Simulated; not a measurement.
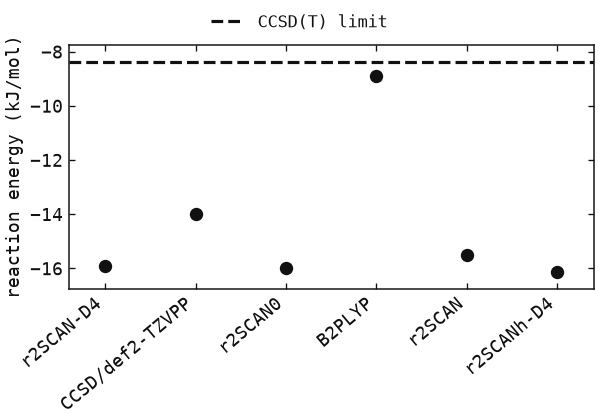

Electronic reaction energy of CH₅SSb ([CH3][SbH][SH]) + SiH₂SF₂ (F[SiH](F)S) → CH₅Sb ([CH3][SbH2]) + SiH₂S₂F₂ (F[Si](F)(S)S) (SMILES in brackets) at several levels (functionals in def2-TZVPP unless a basis is named), isolated molecules at PBE0-D4 triple-zeta geometries, minima by their frequencies, no zero-point or thermal terms. The line is frozen-core CCSD(T) at the basis limit (MP2 extrapolated from triple and quadruple zeta, plus CCSD(T) less MP2 in a smaller set). B2PLYP holds a correlation term that converges slowly with the basis, so part of the distance to the limit is basis error. No dispersion term is added to r2SCAN0, B2PLYP and r2SCAN. The distance of CCSD/def2-TZVPP to the limit includes basis error. Core potentials past Kr. The limit lies 6.0 kJ/mol from CCSD(T)/def2-TZVPP, so the line itself is uncertain by a part of that.

**Which level comes closest to the line (CCSD(T) limit), and which misses most?**

Closest B2PLYP (−8.9 kJ/mol), against −8.4 kJ/mol; farthest r2SCANh-D4 (−16.1 kJ/mol).

**What range do the values span, the line included?**

From −16.1 kJ/mol (r2SCANh-D4) to −8.4 kJ/mol (CCSD(T) limit).

Caveats: outer-core shells are correlated without core-valence functions, which makes the correlated values less sure; spin-orbit coupling is left out, and with Sb it can shift these values.
